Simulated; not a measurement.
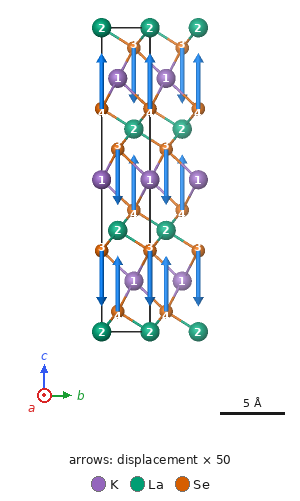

This is a relaxation of solid KLaSe₂ (built on the NaFeO2 type). The starting structure is drawn; blue arrows show the displacements (the part carried along by the change of the cell is left out), magnified 50 times.

Style: ball-and-stick. Shown: the conventional cell (3 times the calculation's cell), repeated 1 × 2 × 1 with one cell outlined, along the a axis. Lengths and directions refer to the drawn axes.

Computed with an electronic-structure code, DFT PBE, scalar-relativistic, plane waves, PAW.

Input
```yaml
crystal:
  lattice:
    - [2.1855015718, 1.2617999208, 7.9342046884]
    - [-2.1855015718, 1.2617999208, 7.9342046884]
    - [0.0, -2.5235998416, 7.9342046884]
  atoms:
    - { symbol: K, position: [0.5, 0.5, 0.5] }
    - { symbol: La, position: [0.0, 0.0, 0.0] }
    - { symbol: Se, position: [0.2667, 0.2667, 0.2667] }
    - { symbol: Se, position: [0.7333, 0.7333, 0.7333] }
basis:
  ecutwfc: 420
  ecutrho_ratio: 4
kpoints:
  mp_grid: { grid: [10, 10, 10] }
hamiltonian:
  xc: pbe
scf:
  occupations: { method: gaussian, width: 0.05 }
output:
  forces: true
  stress: true
  eigenvalues: true
relax:
  f_tol: 0.01
  max_steps: 60
  cell: { stress_tol: 0.04 }
```

Run as
```bash
dft run input.yaml --threads 2 --pin off --max-ram 2662MiB --backend cpu --events-out ev --progress --plain --runs-dir out
```

Atoms of which element are displaced furthest, and by how much?

Selenium: up to 0.087 Å, against 0.000 Å for lanthanum.

Describe the change and its energy.

The largest moves relative to the cell, 0.087 Å, are those of Se3 and Se4. Se4 goes along +c. La and K stay in place. Cell: a = b 4.371 → 4.451 Å (+1.8 %), c 23.803 → 23.020 Å (−3.3 %). Volume +0.3 %. Some distances before and after: K1–Se3 3.470 → 3.393 Å, La2–Se3 2.981 → 3.038 Å. Among the angles between lasting bonds that change: K1–Se4–K1 78.1° → 82.0°, Se3–K1–Se4 101.9° → 98.0°, Se3–K1–Se3 78.1° → 82.0°. The space group stays R-3m (No. 166). The energy falls by 19.3 meV per atom in 4 accepted moves (5 points after the start). The largest force component goes from 0.55 to 0.0043 eV/Å. The pressure goes from 1.50 to 0.01 GPa. At 1 point the geometry stayed and the basis and grid were re-selected for the new cell (energy shift of less than 0.05 meV per atom at most each time). Cost: 100 s on 2 threads of Arm Neoverse V2, with other jobs on the host, peak memory 0.68 GiB.
